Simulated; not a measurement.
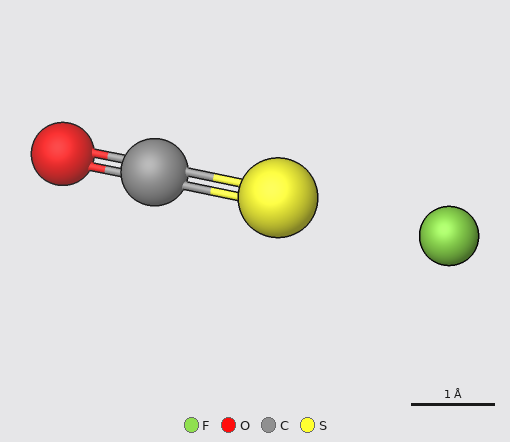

Ball-and-stick drawing of a structure. Double and triple bonds are drawn as two and three sticks.

State: charge −1, singlet. The geometry was computed by an optimisation with PBE-D4/def2-SVPD. No frequency run is at hand to confirm it as a minimum.

> Count the atoms of each element.

CFOS⁻, 4 atoms: 1 carbon, 1 fluorine, 1 oxygen and 1 sulfur. Judged by distances it falls into 2 fragments: F, COS.

> How many sets of symmetry-equivalent atoms are there?

4: 1 F, 1 O, 1 C, 1 S.

> Which point group does it belong to?

C∞v.

Cost: the calculation behind this (4 atoms in its input) took 13 s of wall time on 2 threads of Arm Neoverse V1. The host was shared with other jobs. The program was a development build.
